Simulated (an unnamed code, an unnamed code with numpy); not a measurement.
# Carriers in BN (4H polytype, cell built by hand), part 2 of 2

How do electrons and holes move in BN (4H polytype, cell built by hand)? Find the band edges, their curvature and the transport coefficients against doping.

unnamed code; DFT r2SCAN, scalar-relativistic, plane waves, PAW; PAW set soft_1.

So far, gap on the ground-state mesh (eV): step 2 (a first look on a coarse mesh) 6.22; step 3 (relaxing cell and atoms, k-mesh 9×9×4, smearing width 0.02 eV) 6.19. The relaxed cell has a = 2.547, c = 8.373 Å (conventional setting).

### Step 5. Bands over the whole zone

Transport needs the bands over the whole zone. They are solved at fixed density on 24×24×6 points, with empty bands.

File input.yaml:

```yaml
crystal:
  lattice:
    - [2.5472981616, 0.0, 0.0]
    - [-1.2736490808, 2.206024919, 0.0]
    - [0.0, 0.0, 8.3731968416]
  atoms:
    - { symbol: B, position: [0.6666666667, 0.3333333333, -0.0003147723] }
    - { symbol: B, position: [0.0, 0.0, 0.2503872675] }
    - { symbol: B, position: [0.3333333333, 0.6666666667, 0.4996852277] }
    - { symbol: B, position: [0.0, 0.0, 0.7503872675] }
    - { symbol: "N", position: [0.6666666667, 0.3333333333, 0.1879353776] }
    - { symbol: "N", position: [0.0, 0.0, 0.4369921274] }
    - { symbol: "N", position: [0.3333333333, 0.6666666667, 0.6879353776] }
    - { symbol: "N", position: [0.0, 0.0, 0.9369921274] }
kpoints:
  mp_grid: { grid: [9, 9, 4] }
  band_path:
    path:
      - [[0.0, 0.0, 0.0], [0.5, 0.0, 0.0], [0.33333333, 0.33333333, 0.0], [0.0, 0.0, 0.0], [0.0, 0.0, 0.5], [0.5, 0.0, 0.5], [0.33333333, 0.33333333, 0.5], [0.0, 0.0, 0.5]]
      - [[0.5, 0.0, 0.5], [0.5, 0.0, 0.0]]
      - [[0.33333333, 0.33333333, 0.5], [0.33333333, 0.33333333, 0.0]]
    npoints: 8
hamiltonian:
  xc: r2scan
  pseudopotentials: { kind: paw, paw: { folder: soft_1 } }
scf:
  occupations: { method: gaussian, width: 0.01 }
  n_extra_bands: 14
output:
  eigenvalues: true
  boltztrap: { nscf_kmesh: [24, 24, 6] }
basis:
  ecutwfc: 600.0
checkpoint:
  read: start.run
  write: ck
  compress: false
  write_wavefunctions: false
  write_every: 100000
```

The run is started by

```sh
> dft run input.yaml --threads 4 --pin off --max-ram 10240MiB --backend cpu --events-out ev --progress --plain --runs-dir out
```

Numbers of over 12 decimals in the logs are rounded to 6 here.

The log of the run:

```text
[...]
Crystal: 8 atoms, lattice volume = 47.052 Å³
Basis set: ecut = 600 eV, 1569 PW (Γ), exchange–correlation on 96×96×288 points (64 copies of the dense FFT grid, shifted against one another)
Bands: 30, of which v1, the nominal top of the filled ones, is band 16 counted from 1 (15 counted from 0)
Symmetry: 12 space group operations
[...]
k-points: 36 of 324 (time reversal used)
[...]
SCF iter   1: F=—  HF=-2175.979803 eV  |F-HF|=—  |Δ(HF+E_count)|=         —  Δρ=2.25e-7  dr2=1.72e-11  dr2_τ=3.05e-12  ethr=1.93e-8  ⟨swp⟩=3.3  Hψ=8382  notcnv=0
eigensolver tolerance schedule: the retry pair's looser diagonalisation over-reported the residual by 358801.26 of it (diagonalisation noise at an unbounded share of the residual, at the tolerance the schedule requests for it); recorded, not acted on — ethr = c·dr2/N_el stays at c = 1.0e-1
[...]
SCF iter   2: F=-2175.979803 eV  HF=-2175.979803 eV  |F-HF|=2.27e-12  |Δ(HF+E_count)|=   6.45e-9  Δρ=1.38e-7  dr2=6.20e-12  dr2_τ=2.79e-12  ethr=1.00e-12  ⟨swp⟩=3.8  Hψ=2644  notcnv=0
SCF 1 converged in 2 iterations: F = -2175.979803 eV  dr2 = 6.20e-12
[...]
NSCF: frozen V_eff on 75 k-points
[...]
SCF converged after 2 iterations
Free energy (F): -2175.979803 eV
[...]
Internal energy: -2175.979803 eV  (E = F + TS)
E sigma→0 (E₀):  -2175.979803 eV
Fermi energy:    14.236462 eV
[...]
--- Band table (eV; the first three rows and the last of 36) ---
  k-point 0: bands = [... 12 lower, 10.0003, 11.0092, 11.1409, 11.1409, 20.4872, 20.4872, 20.6368, 21.1756, ... 10 higher]
  k-point 1: bands = [... 12 lower, 10.3639, 10.4564, 11.0353, 11.0353, 20.6240, 20.6240, 20.8334, 21.1673, ... 10 higher]
  k-point 2: bands = [... 12 lower, 10.7510, 10.7510, 10.7510, 10.7510, 20.9800, 20.9800, 20.9800, 20.9800, ... 10 higher]
  k-point 35: bands = [... 12 lower, 6.9888, 6.9888, 7.1950, 7.1950, 18.5651, 18.5651, 23.1374, 23.1374, ... 10 higher]
```

Wall time 51 s (4 threads of Intel Xeon at 2.50GHz (Skylake/Cascade Lake), shared host); peak memory 0.64 GiB.

The electronic bands at the labelled points (eV, zero at the Fermi level of the run; v1 is the highest filled band, c1 the lowest empty one):

| point | v4 | v3 | v2 | v1 | c1 | c2 | c3 | c4 |
| --- | --- | --- | --- | --- | --- | --- | --- | --- |
| Γ | -4.24 | -3.23 | -3.10 | -3.10 | 6.25 | 6.25 | 6.40 | 6.94 |
| M | -6.93 | -6.75 | -5.80 | -5.21 | 2.97 | 3.36 | 5.61 | 6.97 |
| K | -8.71 | -7.46 | -7.46 | -6.17 | 5.16 | 5.16 | 7.20 | 7.38 |
| Γ | -4.24 | -3.23 | -3.10 | -3.10 | 6.25 | 6.25 | 6.40 | 6.94 |
| A | -3.48 | -3.48 | -3.48 | -3.48 | 6.74 | 6.74 | 6.74 | 6.74 |
| L | -6.70 | -6.70 | -5.80 | -5.80 | 3.50 | 3.50 | 5.95 | 5.95 |
| H | -7.25 | -7.25 | -7.04 | -7.04 | 4.33 | 4.33 | 8.90 | 8.90 |
| A | -3.48 | -3.48 | -3.48 | -3.48 | 6.74 | 6.74 | 6.74 | 6.74 |
| jump to L | -6.70 | -6.70 | -5.80 | -5.80 | 3.50 | 3.50 | 5.95 | 5.95 |
| M | -6.93 | -6.75 | -5.80 | -5.21 | 2.97 | 3.36 | 5.61 | 6.97 |
| jump to H | -7.25 | -7.25 | -7.04 | -7.04 | 4.33 | 4.33 | 8.90 | 8.90 |
| K | -8.71 | -7.46 | -7.46 | -6.17 | 5.16 | 5.16 | 7.20 | 7.38 |

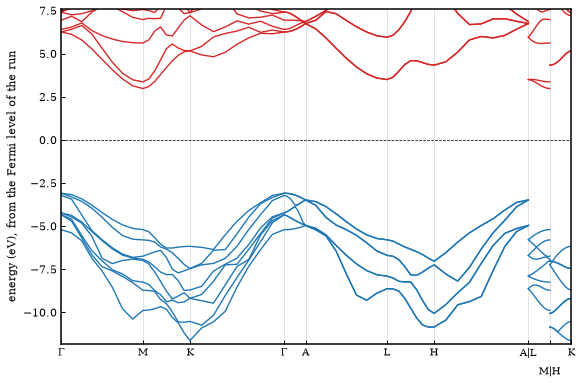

Electronic bands along the path; lines of filled and empty bands in two colours.

The path shows an indirect gap of 6.07 eV (valence top at Γ, conduction bottom at M). The least direct gap is 8.18 eV.

### Step 6. Curvature at the band edges

Central differences along 13 directions give the curvature at each extremum. Two step lengths are used, which the caption names.

input.yaml, the sections that differ from step 5:

```yaml
kpoints:
  mp_grid: { grid: [9, 9, 4] }
output:
  eigenvalues: true
  eigenstates:
    kpoints:
      - [0.0, -0.5, 0.0]
      - [0.003243321, -0.50162166, 0.0]
      - [0.0, -0.497191202, 0.0]
      - [0.0, -0.5, 0.010661085]
      - [0.002293374, -0.499160567, 0.0]
      - [0.002293374, -0.503132807, 0.0]
      - [0.002293374, -0.501146687, 0.007538526]
      - [0.002293374, -0.501146687, -0.007538526]
      [... 98 more points cut here ...]
# crystal, hamiltonian, scf, basis, checkpoint: as in step 5
```

The log of the run:

```text
[...]
Crystal: 8 atoms, lattice volume = 47.052 Å³
Basis set: ecut = 600 eV, 1569 PW (Γ), exchange–correlation on 96×96×288 points (64 copies of the dense FFT grid, shifted against one another)
Bands: 30, of which v1, the nominal top of the filled ones, is band 16 counted from 1 (15 counted from 0)
Symmetry: 12 space group operations
[...]
k-points: 36 of 324 (time reversal used)
[...]
SCF iter   2: F=-2175.979803 eV  HF=-2175.979803 eV  |F-HF|=2.27e-12  |Δ(HF+E_count)|=   6.45e-9  Δρ=1.38e-7  dr2=6.20e-12  dr2_τ=2.79e-12  ethr=1.00e-12  ⟨swp⟩=3.8  Hψ=2644  notcnv=0
SCF 1 converged in 2 iterations: F = -2175.979803 eV  dr2 = 6.20e-12
[...]
SCF converged after 2 iterations
Free energy (F): -2175.979803 eV
[...]
Internal energy: -2175.979803 eV  (E = F + TS)
E sigma→0 (E₀):  -2175.979803 eV
Fermi energy:    14.236462 eV
[...]
--- Band table (eV; the first three rows and the last of 36) ---
  k-point 0: bands = [... 12 lower, 10.0003, 11.0092, 11.1409, 11.1409, 20.4872, 20.4872, 20.6368, 21.1756, ... 10 higher]
  k-point 1: bands = [... 12 lower, 10.3639, 10.4564, 11.0353, 11.0353, 20.6240, 20.6240, 20.8334, 21.1673, ... 10 higher]
  k-point 2: bands = [... 12 lower, 10.7510, 10.7510, 10.7510, 10.7510, 20.9800, 20.9800, 20.9800, 20.9800, ... 10 higher]
  k-point 35: bands = [... 12 lower, 6.9888, 6.9888, 7.1950, 7.1950, 18.5651, 18.5651, 23.1374, 23.1374, ... 10 higher]
```

It took 30 s on 4 threads; peak memory 0.52 GiB.

This step gave:

```
gap                             : 6.070 eV
least direct gap at the extrema : 8.182 eV
```

Principal masses from central differences at 0.008 and 0.03 1/Å; none where several bands meet, where no mass tensor could be fitted or where the gap at the point is too small for a parabola. Band extrema:

| band | point | k1 | k2 | k3 | valleys in the zone | degeneracy | E - E_VBM (eV) | direct gap there (eV) | m1 (m_e) | m2 (m_e) | m3 (m_e) | DOS mass of one valley (m_e) | conductivity mass (m_e) | non-parabolicity (1/eV) |
| --- | --- | --- | --- | --- | --- | --- | --- | --- | --- | --- | --- | --- | --- | --- |
| conduction | M | 0 | -0.5 | 0 | 3 | 1 | 6.07 | 8.182 | 0.351 | 0.484 | 0.77 | 0.507 | 0.483 | - |
| valence | Γ | 0 | 0 | 0 | 1 | 2 | 0 | 9.346 | - | - | - | - | - | - |

Cartesian directions of the cell. Directional masses, by row:

| band | point | branch from the edge | offset from the edge (eV) | m along 100 (m_e) | m along 010 (m_e) | m along 001 (m_e) | m along 110 (m_e) | m along 101 (m_e) | m along 011 (m_e) | m along 111 (m_e) |
| --- | --- | --- | --- | --- | --- | --- | --- | --- | --- | --- |
| conduction | M | 1 | 0 | 0.351 | 0.77 | 0.484 | 0.482 | 0.407 | 0.594 | 0.483 |
| valence | Γ | 1 | 0 | 1.45 | 1.46 | 1.24 | 1.46 | 1.34 | 1.34 | 1.38 |
| valence | Γ | 2 | 0 | 0.338 | 0.337 | 1.24 | 0.338 | 0.531 | 0.531 | 0.446 |

The band alignment (eV, zero at the valence-band maximum):

|  | energy (eV) |
| --- | --- |
| conduction M | 6.07 |
| valence Γ | 0.00 |
| valence Γ | 0.00 |

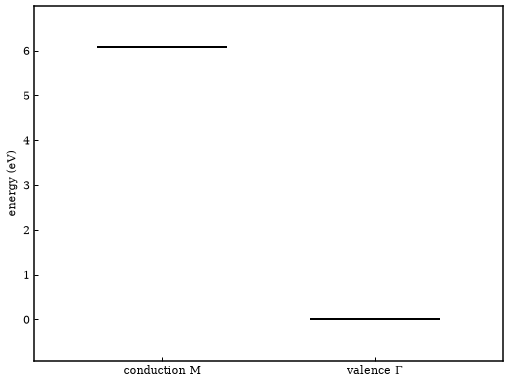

Band alignment.

The refined gap is 6.070 eV, 121 meV under the value on the ground-state mesh, which misses an extremum.

### Step 7. Boltzmann transport at constant relaxation time

Boltzmann transport with one relaxation time: doping only moves the chemical potential, and τ drops out of the Seebeck and Hall coefficients.

This step: DFT r2SCAN, scalar-relativistic, plane waves, PAW; PAW set soft_1 (unnamed code with numpy post-processing).

Numbers from this step:

* hole density-of-states mass at 300 K: 1.47 m_e, all valleys
* electron density-of-states mass at 300 K: 1.07 m_e, all valleys; rough where light
* gap used: 6.070 eV

Rigid bands, constant relaxation time; rows that the mesh does not resolve are left out; y agrees with x. Transport, by row, the first 40 of 48 rows:

| T (K) | doping (cm^-3, + holes) | mu - E_VBM (eV) | S x (uV/K) | S z (uV/K) | sigma/tau x (1/(Ω m s)) | sigma/tau z (1/(Ω m s)) | kappa_e/tau x (W/(m K s)) | kappa_e/tau z (W/(m K s)) | S² sigma/tau x (W/(m K² s)) | S² sigma/tau z (W/(m K² s)) | R_H, B along z (cm³/C) | Lorenz number (1e-8 V²/K²) | conductivity mass (m_e) | minority/majority carriers | mean S with tau ~ 1/DOS (uV/K) |
| --- | --- | --- | --- | --- | --- | --- | --- | --- | --- | --- | --- | --- | --- | --- | --- |
| 300 | -1.00e21 | 6.375 | -39 | -31.3 | 5.19e19 | 3.79e19 | 3.82e14 | 2.71e14 | 7.90e10 | 3.72e10 | -0.0051 | 2.43 | 0.597 | 3.70e-109 | -13.8 |
| 300 | -3.00e20 | 6.213 | -73.8 | -66.1 | 1.65e19 | 1.41e19 | 1.12e14 | 9.41e13 | 8.99e10 | 6.17e10 | -0.0176 | 2.26 | 0.538 | 6.30e-106 | -42.2 |
| 300 | -1.00e20 | 6.134 | -131.8 | -124 | 5.64e18 | 5.22e18 | 3.54e13 | 3.13e13 | 9.79e10 | 8.02e10 | -0.053 | 2.06 | 0.512 | 4.10e-104 | -91.2 |
| 300 | -3.00e19 | 6.082 | -218.1 | -210.6 | 1.71e18 | 1.64e18 | 1.01e13 | 9.10e12 | 8.12e10 | 7.25e10 | -0.177 | 1.93 | 0.502 | 1.00e-102 | -171.5 |
| 300 | -1.00e19 | 6.047 | -307 | -299.6 | 5.71e17 | 5.52e17 | 3.28e12 | 2.99e12 | 5.38e10 | 4.96e10 | -0.53 | 1.88 | 0.499 | 1.20e-101 | -257.9 |
| 300 | -3.00e18 | 6.013 | -408.7 | -401.3 | 1.71e17 | 1.66e17 | 9.74e11 | 8.89e11 | 2.86e10 | 2.68e10 | -1.77 | 1.86 | 0.498 | 1.40e-100 | -358.4 |
| 300 | -1.00e18 | 5.984 | -502.7 | -495.4 | 5.71e16 | 5.56e16 | 3.24e11 | 2.96e11 | 1.44e10 | 1.36e10 | -5.3 | 1.85 | 0.498 | 1.30e-99 | -452.1 |
| 300 | -1.00e17 | 5.925 | -700.9 | -693.5 | 5.72e15 | 5.56e15 | 3.23e10 | 2.96e10 | 2.81e9 | 2.68e9 | -53 | 1.85 | 0.498 | 1.30e-97 | -650.1 |
| 300 | 1.00e17 | 0.1579 | 747.5 | 741.5 | 3.21e15 | 2.22e15 | 1.84e10 | 1.59e10 | 1.79e9 | 1.22e9 | 102 | 2.04 | 0.979 | 1.30e-97 | 688.9 |
| 300 | 1.00e18 | 0.0982 | 549.3 | 543.4 | 3.21e16 | 2.21e16 | 1.85e11 | 1.59e11 | 9.69e9 | 6.54e9 | 10.2 | 2.04 | 0.979 | 1.30e-99 | 490.7 |
| 300 | 3.00e18 | 0.0694 | 454.9 | 449.6 | 9.64e16 | 6.62e16 | 5.55e11 | 4.77e11 | 1.99e10 | 1.34e10 | 3.38 | 2.04 | 0.979 | 1.40e-100 | 396.7 |
| 300 | 1.00e19 | 0.0369 | 352.4 | 348.6 | 3.21e17 | 2.19e17 | 1.86e12 | 1.60e12 | 3.99e10 | 2.66e10 | 1.01 | 2.06 | 0.981 | 1.20e-101 | 295.1 |
| 300 | 3.00e19 | 0.0046 | 261.3 | 261.9 | 9.64e17 | 6.44e17 | 5.66e12 | 4.85e12 | 6.59e10 | 4.41e10 | 0.327 | 2.1 | 0.986 | 1.20e-102 | 206.7 |
| 300 | 1.00e20 | -0.0391 | 169.1 | 183 | 3.20e18 | 2.08e18 | 1.96e13 | 1.65e13 | 9.14e10 | 6.96e10 | 0.0917 | 2.19 | 0.997 | 6.50e-104 | 123.5 |
| 300 | 3.00e20 | -0.099 | 101 | 131.3 | 9.37e18 | 6.82e18 | 6.19e13 | 5.09e13 | 9.55e10 | 1.18e11 | 0.0271 | 2.28 | 0.993 | 2.10e-105 | 72.6 |
| 300 | 1.00e21 | -0.2182 | 52.2 | 63.4 | 3.04e19 | 3.19e19 | 2.13e14 | 2.15e14 | 8.29e10 | 1.28e11 | 0.00729 | 2.31 | 0.912 | 6.40e-108 | 38.9 |
| 600 | -1.00e21 | 6.362 | -84.4 | -61.6 | 5.19e19 | 3.64e19 | 8.00e14 | 4.69e14 | 3.70e11 | 1.38e11 | -0.00506 | 2.46 | 0.603 | 5.00e-55 | -27.5 |
| 600 | -3.00e20 | 6.196 | -136.7 | -121.5 | 1.62e19 | 1.33e19 | 2.17e14 | 1.57e14 | 3.03e11 | 1.97e11 | -0.0174 | 2.15 | 0.554 | 4.10e-53 | -85.1 |
| 600 | -1.00e20 | 6.101 | -212.4 | -198.3 | 5.52e18 | 4.79e18 | 6.85e13 | 5.24e13 | 2.49e11 | 1.88e11 | -0.0526 | 1.99 | 0.534 | 7.70e-52 | -157.3 |
| 600 | -3.00e19 | 6.025 | -308.6 | -294.9 | 1.67e18 | 1.48e18 | 2.00e13 | 1.56e13 | 1.59e11 | 1.29e11 | -0.176 | 1.92 | 0.527 | 1.10e-50 | -251.5 |
| 600 | -1.00e19 | 5.964 | -401 | -387.5 | 5.57e17 | 4.98e17 | 6.61e12 | 5.17e12 | 8.95e10 | 7.48e10 | -0.528 | 1.9 | 0.524 | 1.10e-49 | -343.2 |
| 600 | -3.00e18 | 5.9 | -504 | -490.4 | 1.67e17 | 1.50e17 | 1.98e12 | 1.55e12 | 4.25e10 | 3.61e10 | -1.76 | 1.89 | 0.524 | 1.30e-48 | -445.9 |
| 600 | -1.00e18 | 5.843 | -598.4 | -584.9 | 5.57e16 | 5.00e16 | 6.58e11 | 5.16e11 | 2.00e10 | 1.71e10 | -5.28 | 1.89 | 0.523 | 1.10e-47 | -540.3 |
| 600 | -1.00e17 | 5.723 | -796.7 | -783.2 | 5.57e15 | 5.01e15 | 6.58e10 | 5.16e10 | 3.54e9 | 3.07e9 | -52.8 | 1.89 | 0.523 | 1.20e-45 | -738.5 |
| 600 | 1.00e17 | 0.3733 | 844.4 | 872.5 | 3.14e15 | 2.42e15 | 3.63e10 | 3.33e10 | 2.24e9 | 1.84e9 | 86.3 | 2.03 | 0.972 | 1.20e-45 | 792.5 |
| 600 | 1.00e18 | 0.2541 | 646.1 | 674.2 | 3.14e16 | 2.42e16 | 3.63e11 | 3.33e11 | 1.31e10 | 1.10e10 | 8.62 | 2.03 | 0.972 | 1.10e-47 | 594.2 |
| 600 | 3.00e18 | 0.1971 | 551.5 | 579.7 | 9.41e16 | 7.27e16 | 1.09e12 | 9.98e11 | 2.86e10 | 2.44e10 | 2.87 | 2.03 | 0.972 | 1.30e-48 | 499.8 |
| 600 | 1.00e19 | 0.134 | 448.2 | 476.7 | 3.14e17 | 2.43e17 | 3.64e12 | 3.32e12 | 6.30e10 | 5.52e10 | 0.859 | 2.03 | 0.972 | 1.10e-49 | 397 |
| 600 | 3.00e19 | 0.0747 | 354.9 | 384 | 9.40e17 | 7.32e17 | 1.10e13 | 9.95e12 | 1.18e11 | 1.08e11 | 0.284 | 2.03 | 0.971 | 1.20e-50 | 305 |
| 600 | 1.00e20 | 0.004 | 255.6 | 286.1 | 3.12e18 | 2.49e18 | 3.70e13 | 3.30e13 | 2.04e11 | 2.04e11 | 0.0829 | 2.04 | 0.969 | 9.10e-52 | 209.9 |
| 600 | 3.00e20 | -0.0755 | 172.5 | 201.4 | 9.25e18 | 8.02e18 | 1.14e14 | 9.97e13 | 2.75e11 | 3.25e11 | 0.0261 | 2.05 | 0.956 | 6.50e-53 | 135.4 |
| 600 | 1.00e21 | -0.2082 | 98 | 108.5 | 3.03e19 | 3.17e19 | 3.97e14 | 3.73e14 | 2.91e11 | 3.74e11 | 0.00721 | 2.11 | 0.916 | 1.50e-54 | 70.1 |
| 900 | -1.00e21 | 6.339 | -128.7 | -88 | 5.21e19 | 3.36e19 | 1.21e15 | 5.62e14 | 8.62e11 | 2.60e11 | -0.00499 | 2.4 | 0.614 | 8.40e-37 | -49.1 |
| 900 | -3.00e20 | 6.164 | -192.4 | -163.4 | 1.60e19 | 1.22e19 | 3.45e14 | 1.93e14 | 5.93e11 | 3.26e11 | -0.0172 | 2.22 | 0.573 | 2.70e-35 | -120.6 |
| 900 | -1.00e20 | 6.05 | -273.4 | -247.4 | 5.41e18 | 4.34e18 | 1.11e14 | 6.56e13 | 4.04e11 | 2.66e11 | -0.0519 | 2.11 | 0.558 | 3.50e-34 | -202.4 |
| 900 | -3.00e19 | 5.946 | -372.1 | -347.1 | 1.63e18 | 1.33e18 | 3.28e13 | 1.98e13 | 2.26e11 | 1.61e11 | -0.174 | 2.06 | 0.552 | 4.50e-33 | -301 |
| 900 | -1.00e19 | 5.857 | -465.3 | -440.6 | 5.44e17 | 4.48e17 | 1.09e13 | 6.59e12 | 1.18e11 | 8.69e10 | -0.521 | 2.05 | 0.55 | 4.20e-32 | -394.1 |
| 900 | -3.00e18 | 5.763 | -568.5 | -543.9 | 1.63e17 | 1.35e17 | 3.26e12 | 1.98e12 | 5.28e10 | 3.98e10 | -1.74 | 2.04 | 0.55 | 4.70e-31 | -497.3 |
| 900 | -1.00e18 | 5.677 | -663 | -638.4 | 5.45e16 | 4.49e16 | 1.08e12 | 6.59e11 | 2.39e10 | 1.83e10 | -5.21 | 2.04 | 0.549 | 4.30e-30 | -591.8 |
| 900 | -1.00e17 | 5.499 | -861.4 | -836.8 | 5.45e15 | 4.49e15 | 1.08e11 | 6.59e10 | 4.04e9 | 3.15e9 | -52.1 | 2.04 | 0.549 | 4.30e-28 | -790.2 |

Mean of the diagonal. The Seebeck coefficient by p-type doping:

| p-type doping (cm^-3) | 300 K (μV/K) | 600 K (μV/K) | 900 K (μV/K) |
| --- | --- | --- | --- |
| 1.0e17 | 746 | 854 | 910 |
| 1.0e18 | 547 | 655 | 711 |
| 3.0e18 | 453 | 561 | 617 |
| 1.0e19 | 351 | 458 | 513 |
| 3.0e19 | 262 | 365 | 419 |
| 1.0e20 | 174 | 266 | 317 |
| 3.0e20 | 111 | 182 | 228 |
| 1.0e21 | 56 | 102 | 137 |

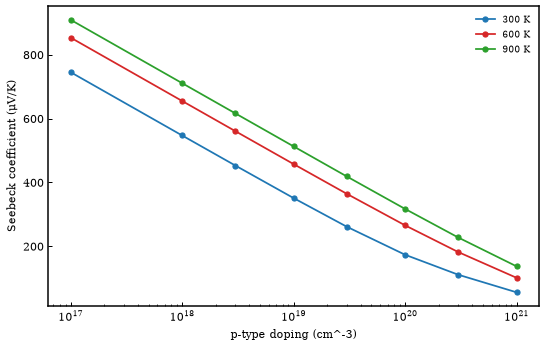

Seebeck coefficient, plotted against p-type doping.

Density of states against energy, zero at the valence-band maximum; read off at these points:

| energy (eV) | density of states (states/eV/cell) |
| --- | --- |
| -1.5 | 1.50 |
| -1.0 | 1.02 |
| -0.5 | 0.644 |
| 0.0 | 0.0365 |
| 0.5 | 0 |
| 1.0 | 0 |
| 1.5 | 0 |
| 2.0 | 0 |
| 2.5 | 0 |
| 3.0 | 0 |
| 3.5 | 0 |
| 4.0 | 0 |
| 4.5 | 0 |
| 5.0 | 0 |
| 5.5 | 0 |
| 6.0 | 0 |
| 6.5 | 0.458 |
| 7.0 | 0.932 |
| 7.5 | 1.35 |

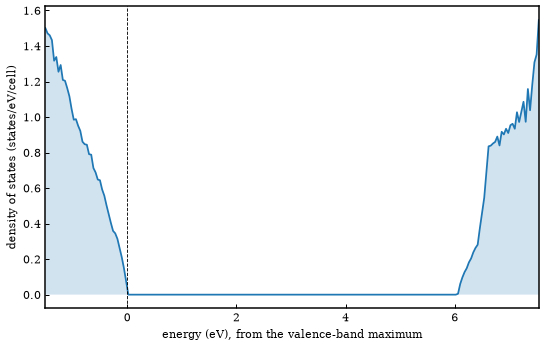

Density of states against energy.

Settings: bands on 24×24×6 points, 1567 star functions (5 a point), sums on 140×140×40; no shift of the gap.

The thermal density-of-states mass of electrons, 1.1 mₑ, agrees with 1.1 mₑ from the curvature and the valley count.

### Step 8. Summary of results

```
gap                                                      : 6.070 eV, indirect
valence-band maximum                                     : Γ
conduction-band minimum                                  : M
electron masses (mₑ)                                     : 0.351, 0.484, 0.77
electron valleys                                         : 3
hole masses along [100], from the top branch down (mₑ)   : 1.45, 0.338
hole masses along [001], from the top branch down (mₑ)   : 1.24, 1.24
Seebeck coefficient at 300 K, n-type 1e19 cm⁻³ (x, y, z) : -307, -307, -300 µV/K
Seebeck coefficient at 300 K, p-type 1e19 cm⁻³ (x, y, z) : 352, 352, 349 µV/K
```

What this shows: BN (4H polytype, cell built by hand) has an indirect gap of 6.07 eV at this level, from Γ to M, with conductivity masses of 0.48 mₑ (from the curvature) for electrons and 0.98 mₑ (thermal average) for holes. The conduction valley is anisotropic: its heaviest mass is 2.2 times its lightest. The valence top is 2-fold degenerate, so holes have several branches whose masses depend on direction. At 1e20 cm⁻³ and 300 K the power factor over τ is about equal for electrons and holes. Between 1e17 and 1e18 cm⁻³ the Seebeck coefficient of holes falls by 198 µV/K, the (k/e) ln 10 = 198 µV/K a decade of a non-degenerate gas. Semilocal functionals usually give gaps that are too small, and light masses that are too light along with them. The PAW files were made for PBE, whichever functional acts on the valence electrons. The cell was built by hand with ideal stacking and relaxed free-standing, without a substrate.

[Launcher and loader lines and one remark on files are left out of these logs.]

[Logs are printed without paths, hosts, clocks, repeated set-up lines and the standing remarks that a program may print on its own settings, such as how far it seeks lower states.]

[Hosts, paths, dates, database ids (printed as entryN), source tags and the programs' standing remarks are cut or masked in the printed files.]
